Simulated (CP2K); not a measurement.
Consider sulfur dioxide at its PBE geometry (Å).

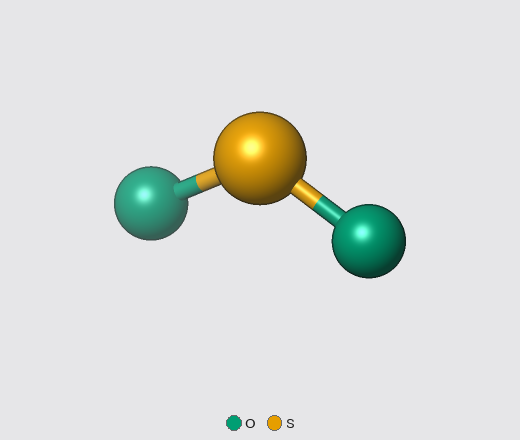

The molecule (oxygen teal, sulfur orange).

```xyz
3

O     1.2594    0.0000    0.2425
S     0.0000    0.0000   -0.4849
O    -1.2594    0.0000    0.2425
```

Method: CP2K XAS_TDP, all-electron GAPW, PBEh(45%), aug-cc-pVTZ, TDA, GW2X-corrected core level, no relativity.

**Question.** Predict the bright core excitations at the O K edge.

Leading lines: O1 528.16 eV. The leading line of an atom is its first one with 35 % of the strongest within 2.5 eV of its lowest line over the strength cut. Core ionisation energies at this level: O1 536.82 eV.

The first six lines of each atom computed with a strength over 0.0015:

| atom | energy (eV) | states | strength, one atom | above the computed threshold |
| --- | --- | --- | --- | --- |
| O1 (bonded to S), 2 alike | 528.16 | 1 | 0.0375 |  |
|  | 533.39 | 1 | 0.0250 |  |
|  | 534.74 | 1 | 0.0172 |  |
|  | 535.42 | 1 | 0.0096 |  |
|  | 536.43 | 1 | 0.0039 |  |
|  | 537.25 | 1 | 0.0022 | yes |

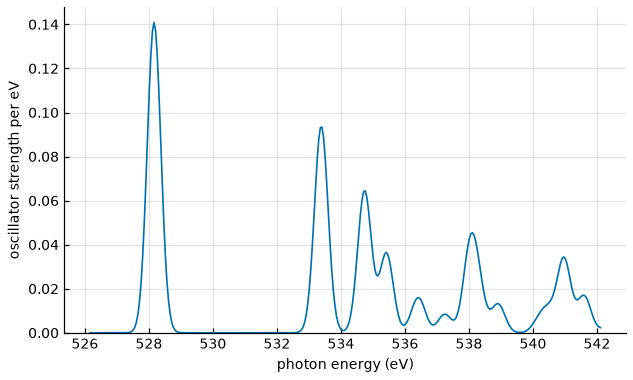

All atoms added, broadened by 0.5 eV.

Lines are vertical, at one geometry, with no vibrational structure. GW2X ionisation energies and lines can be off by 1 to 2 eV either way, and a good line position may hide errors that cancel. These values hold no scalar relativity, about 0.4 eV for O 1s. Rydberg lines, and the discretised continuum above threshold, depend on the basis and the box.

The run (CP2K, core-level spectrum, PBEh(45%), all-electron, O2S, 3 atoms, basis aug-cc-pVTZ) took 14 s on 2 threads of Arm Neoverse V2, shared host.

[Banner, clock and machine lines of the logs are left out without a mark of their own.]

[Logs are printed without paths, hosts, clocks, repeated set-up lines and the standing remarks that a program may print on its own settings, such as how far it seeks lower states.]

[Hosts, paths, dates, database ids (printed as entryN), source tags and the programs' standing remarks are cut or masked in the printed files.]
